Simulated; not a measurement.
```sh
dft run in.yaml --threads 2 --pin off --events-out ev --progress --plain --max-ram 4352MiB
```

```yaml
crystal:
  periodic: [false, false, false]
  atoms:
    - {symbol: Al, position_ang: [-0.914678, 0.612712, -0.163099]}
    - {symbol: Al, position_ang: [1.165291, -0.130672, 0.927960]}
    - {symbol: I, position_ang: [1.079880, -2.626174, 0.879952]}
    - {symbol: H, position_ang: [0.980434, 0.378268, -0.695477]}
    - {symbol: H, position_ang: [-1.469654, 0.893340, -1.635811]}
    - {symbol: H, position_ang: [2.130870, 0.723950, 1.827023]}
basis:
  gaussian: {orbitals: def2-TZVPP}
hamiltonian: {xc: pbe0, dispersion: d4}
output: {orbitals: {seedname: orbitals}}
```

What structure does this define?

Formula Al2H3I. This geometry has C1 symmetry. Coordination, clear cases only: 1 Al bent.

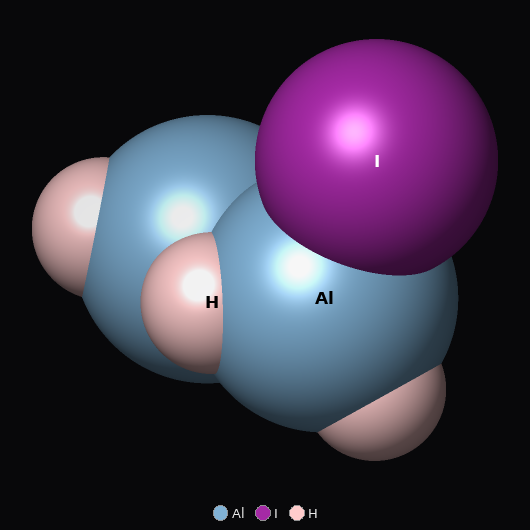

Run time: the PBE0-D4/def2-TZVPP run behind this (6 atoms in its input) needed 1.1 s on 2 threads of AMD EPYC 9B45. The host was shared, so the time is rough. The program was a development build.
